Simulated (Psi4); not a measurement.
## Calculation of the molecule and its ions of PO2 (charge +1)

PO2, charge +1, SMILES O=[P+]=O, computed with EP2/6-311+G**, RHF, DKH2 (Psi4 1.11).

A bond length was changed on purpose from its optimised value. The run did not end well.

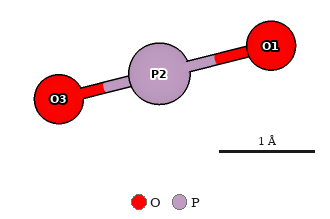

The structure (ball-and-stick view, seen at a tilt; atoms are numbered from 1 in the order of the input). Bond lengths as drawn: O–P 1.27 to 1.41 Å.

### Input file (run.py)
```python
import psi4

psi4.set_memory('1600 MB')
psi4.set_num_threads(1)
psi4.set_output_file('psi4.out', False)

mol = psi4.geometry("""
1 1
O      0.712998     0.923330     0.493282
P     -0.079062    -0.102780    -0.054558
O     -0.792520    -1.025690    -0.548520
units angstrom
""")

psi4.set_options({
    'basis': '6-311+G**',
    'reference': 'rhf',
    'scf_type': 'pk',
    'ep2_num_ip': 2,
    'ep2_num_ea': 0,
    'relativistic': 'dkh',
    'dkh_order': 2,
})

e = psi4.energy("ep2", molecule=mol)
print(f'ep2 energy: {e:.10f} Eh')
```

Hardware: 1 thread of AMD EPYC (Zen 5), 128 GiB of memory available, shared host.

Launch command:
```bash
python run.py
```

### The program's output
```
Psi4 1.11 release

Relativistic analytic gradients are not implemented yet, re-routing to finite differences.

   => Loading Basis Set <=

    Name: 6-311+G**
    Role: ORBITAL
    Keyword: BASIS

         ---------------------------------------------------------
                                   SCF
                              RHF Reference
                        1 Threads,   1525 MiB Core
         ---------------------------------------------------------

  ==> Geometry <==

    Molecular point group: cs
    Full point group: Cs

    Geometry (in Angstrom), charge = 1, multiplicity = 1:

       Center              X                  Y                   Z               Mass
    ------------   -----------------  -----------------  -----------------  -----------------
         O           -0.909420406465     1.026736618533     0.000000000000    15.994914619570
         P            0.023423025754    -0.026920143542     0.000000000000    30.973761998420
         O            0.864062288449    -0.974606417223     0.000000000000    15.994914619570

  Running in cs symmetry.

  Rotational constants: A = 2646832.09556  B =      0.29438  C =      0.29438 [cm^-1]
  Rotational constants: A = 79350029984.08728  B =   8825.36767  C =   8825.36669 [MHz]
  Nuclear repulsion =  107.916349172446047

  Charge       = 1
  Multiplicity = 1
  Electrons    = 30
  Nalpha       = 15
  Nbeta        = 15

  ==> Algorithm <==

  SCF Algorithm Type is PK.
  DIIS enabled.
  MOM disabled.
  Fractional occupation disabled.
  Guess Type is SAD.
  Energy threshold   = 1.00e-08
  Density threshold  = 1.00e-08
  Integral threshold = 1.00e-12

  ==> Primary Basis <==

  Basis Set: 6-311+G**
    Blend: 6-311+G**
    Number of shells: 34
    Number of basis functions: 74
    Number of Cartesian functions: 77
    Spherical Harmonics?: true
    Max angular momentum: 2

   => Loading Basis Set <=

    Name: (6-311+G** AUX)
    Role: DECON
    Keyword: BASIS_RELATIVISTIC

  ==> Integral Setup <==

  Using in-core PK algorithm.
   Calculation information:
      Number of atoms:                   3
      Number of AO shells:              34
      Number of primitives:             63
      Number of atomic orbitals:        77
      Number of basis functions:        74

      Integral cutoff                 1.00e-12
      Number of threads:                 1

  Performing in-core PK
  Using 7703400 doubles for integral storage.
  We computed 168158 shell quartets total.
  Whereas there are 177310 unique shell quartets.

  ==> DiskJK: Disk-Based J/K Matrices <==

    J tasked:                  Yes
    K tasked:                  Yes
    wK tasked:                  No
    Memory [MiB]:             1144
    Schwarz Cutoff:          1E-12

    Computing 2-order Douglas-Kroll-Hess integrals.
    Adding Douglas-Kroll-Hess corrections to the potential integrals.
  Minimum eigenvalue in the overlap matrix is 2.4544098311E-04.
  Reciprocal condition number of the overlap matrix is 4.3748970396E-05.
    Using symmetric orthogonalization.

  ==> Pre-Iterations <==

  SCF Guess: Superposition of Atomic Densities via on-the-fly atomic UHF (no occupation information).

   -------------------------
    Irrep   Nso     Nmo
   -------------------------
     A'        54      54
     A"        20      20
   -------------------------
    Total      74      74
   -------------------------

  ==> Iterations <==

                        Total Energy        Delta E     RMS |[F,P]|

   @RHF iter SAD:  -491.06951541173157   -4.91070e+02   0.00000e+00
   @RHF iter   1:  -490.72288458288853    3.46631e-01   1.09947e-02 DIIS/ADIIS
   @RHF iter   2:  -490.79532764909197   -7.24431e-02   8.53286e-03 DIIS/ADIIS
   @RHF iter   3:  -490.87799431725421   -8.26667e-02   1.02383e-03 DIIS/ADIIS
   @RHF iter   4:  -490.87905709841675   -1.06278e-03   3.53630e-04 DIIS/ADIIS
   @RHF iter   5:  -490.87922108280128   -1.63984e-04   1.27801e-04 DIIS/ADIIS
   @RHF iter   6:  -490.87925476443246   -3.36816e-05   3.28090e-05 DIIS
   @RHF iter   7:  -490.87926314178253   -8.37735e-06   1.18365e-05 DIIS
   @RHF iter   8:  -490.87926435611178   -1.21433e-06   2.18470e-06 DIIS
   @RHF iter   9:  -490.87926437431366   -1.82019e-08   2.96536e-07 DIIS
   @RHF iter  10:  -490.87926437460550   -2.91834e-10   3.77150e-08 DIIS
   @RHF iter  11:  -490.87926437461022   -4.71800e-12   1.12864e-08 DIIS
   @RHF iter  12:  -490.87926437461061   -3.97904e-13   3.04354e-09 DIIS
  Energy and wave function converged.

  ==> Post-Iterations <==

    Orbital Energies [Eh]
    ---------------------

    Doubly Occupied:

       1Ap   -80.600749     2Ap   -20.963554     3Ap   -20.961159
       4Ap    -8.014698     5Ap    -5.878111     6Ap    -5.870859
       1App   -5.870859     7Ap    -1.834256     8Ap    -1.728850
       9Ap    -1.059387    10Ap    -0.980708     2App   -0.980708
      11Ap    -0.960732     3App   -0.879072    12Ap    -0.879072

    Virtual:

      13Ap    -0.296945     4App   -0.173394    14Ap    -0.173394
      15Ap    -0.073950     5App   -0.071627    16Ap    -0.071626
      17Ap    -0.065795    18Ap     0.062621    19Ap     0.072189
       6App    0.072784    20Ap     0.072786    21Ap     0.142772
       7App    0.142772    22Ap     0.157734    23Ap     0.173095
       8App    0.173095    24Ap     0.176444    25Ap     0.365297
       9App    0.478091    26Ap     0.478091    27Ap     0.596521
      28Ap     0.686220    10App    0.686226    29Ap     0.750092
      30Ap     0.873055    31Ap     0.960107    11App    0.960107
      32Ap     0.978018    33Ap     1.072000    12App    1.072000
      34Ap     1.296586    13App    1.429076    35Ap     1.429076
      36Ap     1.601617    37Ap     1.752197    38Ap     1.899629
      14App    2.796521    39Ap     2.796521    15App    2.848492
      40Ap     2.848492    16App    2.877420    41Ap     2.877421
      42Ap     3.309402    17App    3.309402    43Ap     3.672534
      44Ap     3.794043    18App    5.132957    45Ap     5.132957
      46Ap     5.195427    19App    5.195427    47Ap     5.378412
      48Ap     5.867074    49Ap     7.685098    20App   14.270160
      50Ap    14.270160    51Ap    15.082552    52Ap    50.421371
      53Ap    50.503311    54Ap   158.167260

    Final Occupation by Irrep:
             Ap   App
    DOCC [    12,    3 ]
    NA   [    12,    3 ]
    NB   [    12,    3 ]

  @RHF Final Energy:  -490.87926437461061

   => Energetics <=

    Nuclear Repulsion Energy =            107.9163491724460471
    One-Electron Energy =                -882.6656815509483067
    Two-Electron Energy =                 283.8700680038916175
    Total Energy =                       -490.8792643746106137

Computation Completed

Properties will be evaluated at   0.000000,   0.000000,   0.000000 [a0]

Properties computed using the SCF density matrix

 Multipole Moments:

 ------------------------------------------------------------------------------------
     Multipole            Electronic (a.u.)      Nuclear  (a.u.)        Total (a.u.)
 ------------------------------------------------------------------------------------

 L = 1.  Multiply by 2.5417464519 to convert [e a0] to [Debye]
 Dipole X            :          0.1423736           -0.0217688            0.1206048
 Dipole Y            :         -0.1636024            0.0250189           -0.1385835
 Dipole Z            :          0.0000000            0.0000000            0.0000000
 Magnitude           :                                                    0.1837142

 ------------------------------------------------------------------------------------

	total time  =          1 seconds =       0.02 minutes
   => Loading Basis Set <=

    Name: (6-311+G** AUX)
    Role: RIFIT
    Keyword: DF_BASIS_EP2

         ---------------------------------------------------------
                  Second-Order Electron Propagator Theory

         ---------------------------------------------------------
```

### Standard output
```
Traceback (most recent call last):
  [frames left out]
RuntimeError:
Fatal Error: Molecule::point_group: Molecular point group has not been set.
```

### What the run reported

```csv
quantity,value
outcome,ended with an error
wall time,2 s
peak memory,0.24 GiB
```

### Diagnosis

The run ended with an error: “Fatal Error: Molecule::point_group: Molecular point group has not been set.”
